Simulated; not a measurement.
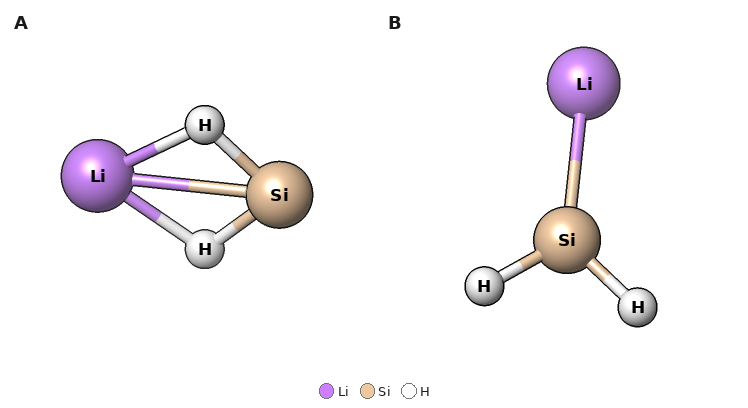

2 stationary structures of one formula. State: charge +1, singlet. Geometries: PBE0-D4/def2-TZVP. Electronic energies: RHF-CCSD(T) (frozen core)/def2-TZVPP, without zero-point energy. No frequency run is at hand to confirm each as a minimum.

### Rank them by energy, lowest first.

B is lowest (C2v); A lies 0.174 eV above it (C2v).

Time and hardware: of two timed runs behind this (CCSD(T)/def2-TZVPP; inputs of 4 atoms), the shorter took 0.95 s of wall time and the longer 1.1 s, on 2 threads of Arm Neoverse V1. The hosts were shared, and the program was a development build.
